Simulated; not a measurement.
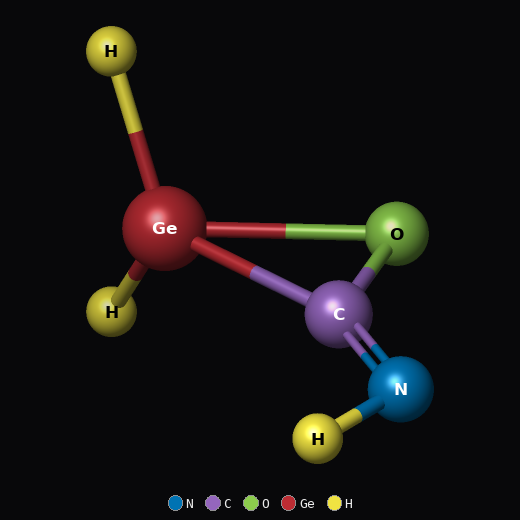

The structure as it stands in the input.

Input file:

```yaml
crystal:
  periodic: [false, false, false]
  atoms:
    - {symbol: N, position_ang: [-0.997730, -1.700466, -0.321931]}
    - {symbol: C, position_ang: [-0.230481, -0.774948, -0.001614]}
    - {symbol: O, position_ang: [0.855390, -0.701493, 0.722932]}
    - {symbol: Ge, position_ang: [0.432385, 1.043602, 0.051267]}
    - {symbol: H, position_ang: [-1.762181, -1.393980, -0.910742]}
    - {symbol: H, position_ang: [0.170063, 1.958713, 1.250839]}
    - {symbol: H, position_ang: [1.593654, 1.500372, -0.836452]}
basis:
  gaussian: {orbitals: def2-SVP}
hamiltonian: {xc: {name: revPBE}}
md: {timestep: 0.5 fs, n_steps: 20, ensemble: nvt_nose_hoover, temperature: 500, initial_velocities: maxwell_boltzmann, seed: 975}
```

It was started with:

```sh
dft run in.yaml --threads 2 --pin off --events-out ev --progress --plain --max-ram 4352MiB
```

Result (its end):

```
mean field -61123.20106184 eV, -2246.2362082288 hartree, gradient 1.9e-5 eV, S^2 0.000000; 1 other end points of the search recorded, 0 dependent functions left out
the calculation of the forces begins
reference -61123.20109981 eV, -2246.2362096243 hartree; 28, 28 occupied and 61, 61 virtual orbitals, 998 factors
md step    20: t =    10.00 fs  T =   232.0 K  F+E_penalty+E_count = -61123.20106184 eV  E_kin = 0.149927 eV  conserved = -61123.05142239 eV  (31 SCF iters)
Total energy: -61123.20109981 eV, -2246.2362096243 hartree
Atom 0 at    -0.990211    -1.705653    -0.368098 Å, force     0.724261     0.283749     0.841605 eV/Å
Atom 1 at    -0.245919    -0.760420     0.047718 Å, force     0.323351    -1.605776     0.118254 eV/Å
Atom 2 at     0.889006    -0.793113     0.759824 Å, force    -0.601447     0.944474    -0.542538 eV/Å
Atom 3 at     0.425603     1.056628     0.043815 Å, force     0.404887     1.549522     0.578674 eV/Å
Atom 4 at    -1.848850    -1.393212    -0.792312 Å, force    -0.674139     0.314743    -0.610162 eV/Å
Atom 5 at     0.281903     2.264719     1.144185 Å, force    -0.063441    -1.051223    -0.344918 eV/Å
Atom 6 at     1.603058     1.608155    -0.843155 Å, force    -0.113472    -0.435489    -0.040916 eV/Å
Dipole moment:    -0.211080     0.662514    -0.230032 e Å
```

The calculation finished and met its thresholds.

The run behind this (7 atoms in its input) took 28 s on 2 threads of Arm Neoverse V1. The host was shared with other jobs. The program was a development build.
